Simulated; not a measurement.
## Run report: C$_{18}$Se, geometry relaxation (part 3 of 3)

C$_{18}$Se (slab, 19 atoms in the cell); DFT PBEsol, scalar-relativistic, plane waves, PAW, no spin polarisation; cutoff 420 eV, 2×2×1 k-mesh, Gaussian smearing of 0.02 eV. It belongs to a series of runs on one base structure; here: end point B relaxed.

Geometry of the input (Å; fractional positions):
```
7.3980  0.0000  0.0000
-3.6990  6.4069  0.0000
0.0000  0.0000  11.0000
C  0.0000  0.0000  0.0909
C  0.2222  0.1111  0.0909
C  0.0000  0.3333  0.0909
C  0.2222  0.4444  0.0909
C  0.0000  0.6667  0.0909
C  0.2222  0.7778  0.0909
C  0.3333  0.0000  0.0909
C  0.5556  0.1111  0.0909
C  0.3333  0.3333  0.0909
C  0.5556  0.4444  0.0909
C  0.3333  0.6667  0.0909
C  0.5556  0.7778  0.0909
C  0.6667  0.0000  0.0909
C  0.8889  0.1111  0.0909
C  0.6667  0.3333  0.0909
C  0.8889  0.4444  0.0909
C  0.6667  0.6667  0.0909
C  0.8889  0.7778  0.0909
Se 0.0741  0.4815  0.2509
```

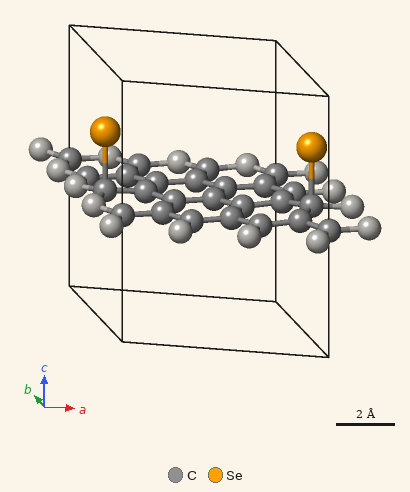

The geometry at step 11 of the log (ball-and-stick view of the cell of the calculation, with the vacuum cut short, seen slightly off an axis; neighbours outside the cell are drawn fainter).

Trajectory as extended XYZ, continued
```
19
Lattice="7.3980 0.0000 0.0000 -3.6990 6.4069 0.0000 0.0000 0.0000 11.0000" Properties=species:S:1:pos:R:3:forces:R:3 step=7 energy=-9861.69127
C     0.0010    0.0416    0.9480   -0.0110  -0.0202   0.0005
C     1.2325    0.7618    0.9342    0.0139  -0.0032  -0.0046
C    -1.2330    2.1804    1.1745    0.0000  -0.0007  -0.0028
C     0.0192    2.9082    1.0379    0.0120   0.0392  -0.0042
C    -2.4683    4.3238    0.9547   -0.0091  -0.0438  -0.0069
C    -1.2330    5.0299    0.9299    0.0000   0.0429  -0.0052
C     2.4660    0.0493    0.9140    0.0000  -0.0207   0.0019
C     3.6995    0.7618    0.9342   -0.0139  -0.0032  -0.0046
C     1.2395    2.1833    0.9611   -0.0063  -0.0026   0.0089
C     2.4660    2.8965    0.9503    0.0000   0.0277   0.0052
C     0.0023    4.3238    0.9547    0.0091  -0.0438  -0.0069
C     1.2350    5.0299    0.9414    0.0138   0.0236  -0.0015
C     4.9310    0.0416    0.9480    0.0110  -0.0202   0.0005
C     6.1650    0.7335    1.0178    0.0000  -0.0137   0.0049
C     3.6925    2.1833    0.9611    0.0063  -0.0026   0.0089
C     4.9128    2.9082    1.0379   -0.0120   0.0392  -0.0042
C     2.4660    4.3197    0.9587    0.0000  -0.0179   0.0051
C     3.6970    5.0299    0.9414   -0.0138   0.0236  -0.0015
Se   -1.2330    2.2264    3.2601    0.0000  -0.0034   0.0067
19
Lattice="7.3980 0.0000 0.0000 -3.6990 6.4069 0.0000 0.0000 0.0000 11.0000" Properties=species:S:1:pos:R:3:forces:R:3 step=8 energy=-9861.69142
C     0.0006    0.0413    0.9485    0.0120   0.0026  -0.0004
C     1.2326    0.7620    0.9342    0.0016   0.0335   0.0008
C    -1.2330    2.1823    1.1749    0.0000  -0.0170  -0.0054
C     0.0197    2.9100    1.0365   -0.0217  -0.0023  -0.0019
C    -2.4689    4.3237    0.9533    0.0280   0.0015  -0.0046
C    -1.2330    5.0307    0.9291    0.0000  -0.0137  -0.0016
C     2.4660    0.0492    0.9139    0.0000   0.0062  -0.0027
C     3.6994    0.7620    0.9342   -0.0016   0.0335   0.0008
C     1.2396    2.1843    0.9618    0.0086  -0.0527   0.0033
C     2.4660    2.8979    0.9511    0.0000  -0.0111   0.0040
C     0.0029    4.3237    0.9533   -0.0280   0.0015  -0.0046
C     1.2359    5.0308    0.9413   -0.0045   0.0195  -0.0027
C     4.9314    0.0413    0.9485   -0.0120   0.0026  -0.0004
C     6.1650    0.7339    1.0201    0.0000   0.0341   0.0109
C     3.6924    2.1843    0.9618   -0.0086  -0.0527   0.0033
C     4.9123    2.9100    1.0365    0.0217  -0.0023  -0.0019
C     2.4660    4.3202    0.9590    0.0000  -0.0038   0.0040
C     3.6961    5.0308    0.9413    0.0045   0.0195  -0.0027
Se   -1.2330    2.2144    3.2609    0.0000   0.0010   0.0019
19
Lattice="7.3980 0.0000 0.0000 -3.6990 6.4069 0.0000 0.0000 0.0000 11.0000" Properties=species:S:1:pos:R:3:forces:R:3 step=9 energy=-9861.69158
C     0.0007    0.0416    0.9491   -0.0039  -0.0104  -0.0006
C     1.2328    0.7624    0.9344    0.0048   0.0165   0.0021
C    -1.2330    2.1826    1.1748    0.0000  -0.0027  -0.0054
C     0.0193    2.9102    1.0356   -0.0121   0.0095   0.0003
C    -2.4686    4.3236    0.9517    0.0142  -0.0074  -0.0017
C    -1.2330    5.0309    0.9275    0.0000  -0.0121   0.0013
C     2.4660    0.0495    0.9136    0.0000   0.0029  -0.0032
C     3.6992    0.7624    0.9344   -0.0048   0.0165   0.0021
C     1.2397    2.1837    0.9628    0.0085  -0.0194   0.0010
C     2.4660    2.8976    0.9523    0.0000   0.0017   0.0012
C     0.0026    4.3236    0.9517   -0.0142  -0.0074  -0.0017
C     1.2359    5.0314    0.9410    0.0047   0.0117  -0.0010
C     4.9313    0.0416    0.9491    0.0039  -0.0104  -0.0006
C     6.1650    0.7346    1.0220    0.0000   0.0077   0.0031
C     3.6923    2.1837    0.9628   -0.0085  -0.0194   0.0010
C     4.9127    2.9102    1.0356    0.0121   0.0095   0.0003
C     2.4660    4.3203    0.9596    0.0000   0.0002   0.0000
C     3.6961    5.0314    0.9410   -0.0047   0.0117  -0.0010
Se   -1.2330    2.2117    3.2610    0.0000   0.0016   0.0027
19
Lattice="7.3980 0.0000 0.0000 -3.6990 6.4069 0.0000 0.0000 0.0000 11.0000" Properties=species:S:1:pos:R:3:forces:R:3 step=10 energy=-9861.69158
C     0.0007    0.0416    0.9491   -0.0041  -0.0105  -0.0006
C     1.2328    0.7624    0.9344    0.0049   0.0166   0.0021
C    -1.2330    2.1826    1.1748    0.0000  -0.0026  -0.0053
C     0.0193    2.9102    1.0356   -0.0122   0.0097   0.0002
C    -2.4686    4.3236    0.9517    0.0144  -0.0076  -0.0018
C    -1.2330    5.0309    0.9275    0.0000  -0.0121   0.0013
C     2.4660    0.0495    0.9136    0.0000   0.0029  -0.0032
C     3.6992    0.7624    0.9344   -0.0049   0.0166   0.0021
C     1.2397    2.1837    0.9628    0.0085  -0.0195   0.0011
C     2.4660    2.8976    0.9523    0.0000   0.0016   0.0013
C     0.0026    4.3236    0.9517   -0.0144  -0.0076  -0.0018
C     1.2359    5.0314    0.9410    0.0048   0.0119  -0.0010
C     4.9313    0.0416    0.9491    0.0041  -0.0105  -0.0006
C     6.1650    0.7346    1.0220    0.0000   0.0075   0.0030
C     3.6923    2.1837    0.9628   -0.0085  -0.0195   0.0011
C     4.9127    2.9102    1.0356    0.0122   0.0097   0.0002
C     2.4660    4.3203    0.9596    0.0000   0.0003   0.0001
C     3.6961    5.0314    0.9410   -0.0048   0.0119  -0.0010
Se   -1.2330    2.2117    3.2610    0.0000   0.0016   0.0029
19
Lattice="7.3980 0.0000 0.0000 -3.6990 6.4069 0.0000 0.0000 0.0000 11.0000" Properties=species:S:1:pos:R:3:forces:R:3 step=11 energy=-9861.69164
C     0.0007    0.0415    0.9495   -0.0069  -0.0118  -0.0002
C     1.2331    0.7628    0.9349    0.0043   0.0049   0.0006
C    -1.2330    2.1832    1.1746    0.0000  -0.0029   0.0006
C     0.0190    2.9107    1.0348   -0.0037   0.0075   0.0021
C    -2.4682    4.3233    0.9501   -0.0023  -0.0054   0.0002
C    -1.2330    5.0307    0.9263    0.0000   0.0022   0.0000
C     2.4660    0.0496    0.9132    0.0000  -0.0018   0.0005
C     3.6989    0.7628    0.9349   -0.0043   0.0049   0.0006
C     1.2399    2.1833    0.9638    0.0048  -0.0017   0.0007
C     2.4660    2.8976    0.9533    0.0000   0.0024  -0.0003
C     0.0022    4.3233    0.9501    0.0023  -0.0054   0.0002
C     1.2360    5.0321    0.9406    0.0041   0.0040  -0.0001
C     4.9313    0.0415    0.9495    0.0069  -0.0118  -0.0002
C     6.1650    0.7350    1.0237    0.0000   0.0000  -0.0022
C     3.6921    2.1833    0.9638   -0.0048  -0.0017   0.0007
C     4.9130    2.9107    1.0348    0.0037   0.0075   0.0021
C     2.4660    4.3205    0.9598    0.0000   0.0042  -0.0017
C     3.6960    5.0321    0.9406   -0.0041   0.0040  -0.0001
Se   -1.2330    2.2088    3.2618    0.0000   0.0010  -0.0029
19
Lattice="7.3980 0.0000 0.0000 -3.6990 6.4069 0.0000 0.0000 0.0000 11.0000" Properties=species:S:1:pos:R:3:forces:R:3 step=12 energy=-9861.69165
C     0.0005    0.0412    0.9496   -0.0009  -0.0021  -0.0006
C     1.2333    0.7629    0.9353   -0.0020  -0.0008  -0.0003
C    -1.2330    2.1832    1.1744    0.0000  -0.0015  -0.0050
C     0.0188    2.9109    1.0348   -0.0001   0.0043  -0.0005
C    -2.4681    4.3232    0.9496   -0.0030  -0.0018   0.0004
C    -1.2330    5.0307    0.9258    0.0000   0.0000  -0.0001
C     2.4660    0.0496    0.9133    0.0000  -0.0015   0.0007
C     3.6987    0.7629    0.9353    0.0020  -0.0008  -0.0003
C     1.2400    2.1831    0.9645    0.0004   0.0034   0.0002
C     2.4660    2.8976    0.9539    0.0000   0.0036  -0.0004
C     0.0021    4.3232    0.9496    0.0030  -0.0018   0.0004
C     1.2362    5.0323    0.9403   -0.0001  -0.0021   0.0006
C     4.9315    0.0412    0.9496    0.0009  -0.0021  -0.0006
C     6.1650    0.7349    1.0240    0.0000  -0.0020  -0.0063
C     3.6920    2.1831    0.9645   -0.0004   0.0034   0.0002
C     4.9132    2.9109    1.0348    0.0001   0.0043  -0.0005
C     2.4660    4.3206    0.9598    0.0000  -0.0012  -0.0013
C     3.6958    5.0323    0.9403    0.0001  -0.0021   0.0006
Se   -1.2330    2.2087    3.2604    0.0000   0.0009   0.0127
19
Lattice="7.3980 0.0000 0.0000 -3.6990 6.4069 0.0000 0.0000 0.0000 11.0000" Properties=species:S:1:pos:R:3:forces:R:3 step=13 energy=-9861.69166
C     0.0005    0.0412    0.9493   -0.0015  -0.0020  -0.0003
C     1.2332    0.7629    0.9352   -0.0005   0.0004   0.0000
C    -1.2330    2.1831    1.1746    0.0000  -0.0019  -0.0007
C     0.0188    2.9109    1.0350   -0.0013   0.0027   0.0007
C    -2.4681    4.3231    0.9498   -0.0015  -0.0024   0.0001
C    -1.2330    5.0307    0.9259    0.0000   0.0011   0.0002
C     2.4660    0.0496    0.9133    0.0000  -0.0009   0.0004
C     3.6988    0.7629    0.9352    0.0005   0.0004   0.0000
C     1.2400    2.1831    0.9645   -0.0001   0.0012   0.0007
C     2.4660    2.8976    0.9538    0.0000   0.0011  -0.0003
C     0.0021    4.3231    0.9498    0.0015  -0.0024   0.0001
C     1.2362    5.0321    0.9402    0.0005   0.0004   0.0000
C     4.9315    0.0412    0.9493    0.0015  -0.0020  -0.0003
C     6.1650    0.7348    1.0234    0.0000  -0.0004  -0.0031
C     3.6920    2.1831    0.9645    0.0001   0.0012   0.0007
C     4.9132    2.9109    1.0350    0.0013   0.0027   0.0007
C     2.4660    4.3205    0.9596    0.0000  -0.0005  -0.0006
C     3.6958    5.0321    0.9402   -0.0005   0.0004   0.0000
Se   -1.2330    2.2098    3.2615    0.0000   0.0007   0.0017
19
Lattice="7.3980 0.0000 0.0000 -3.6990 6.4069 0.0000 0.0000 0.0000 11.0000" Properties=species:S:1:pos:R:3:forces:R:3 step=14 energy=-9861.69166
C     0.0005    0.0411    0.9489   -0.0007  -0.0009  -0.0001
C     1.2332    0.7629    0.9353    0.0014   0.0003  -0.0001
C    -1.2330    2.1829    1.1746    0.0000  -0.0022   0.0006
C     0.0187    2.9108    1.0353   -0.0002   0.0008   0.0007
C    -2.4681    4.3230    0.9499   -0.0009  -0.0005  -0.0003
C    -1.2330    5.0306    0.9259    0.0000   0.0026  -0.0001
C     2.4660    0.0495    0.9134    0.0000   0.0002   0.0001
C     3.6988    0.7629    0.9353   -0.0014   0.0003  -0.0001
C     1.2400    2.1831    0.9647    0.0005  -0.0004   0.0005
C     2.4660    2.8976    0.9539    0.0000  -0.0021   0.0001
C     0.0021    4.3230    0.9499    0.0009  -0.0005  -0.0003
C     1.2362    5.0320    0.9400   -0.0001   0.0013  -0.0001
C     4.9315    0.0411    0.9489    0.0007  -0.0009  -0.0001
C     6.1650    0.7347    1.0226    0.0000  -0.0003  -0.0010
C     3.6920    2.1831    0.9647   -0.0005  -0.0004   0.0005
C     4.9133    2.9108    1.0353    0.0002   0.0008   0.0007
C     2.4660    4.3205    0.9594    0.0000   0.0001   0.0002
C     3.6958    5.0320    0.9400    0.0001   0.0013  -0.0001
Se   -1.2330    2.2113    3.2617    0.0000   0.0005  -0.0012
```

Summary

```json
{"quantity": "outcome", "value": "converged"}
{"quantity": "electrons treated", "value": "88"}
{"quantity": "free energy", "value": "−9861.6917 eV"}
{"quantity": "Fermi energy", "value": "−0.483 eV"}
{"quantity": "final volume", "value": "521.38 Å³"}
{"quantity": "largest force (length of the vector) at the end", "value": "0.003 eV/Å"}
{"quantity": "hardware", "value": "1 thread of Arm Neoverse V1, 24 GiB of memory available, shared host"}
{"quantity": "wall time", "value": "68 s"}
{"quantity": "peak memory", "value": "0.62 GiB"}
```

Notes

The k-point mesh may be coarse for a cell of this size, so the results may not be converged.
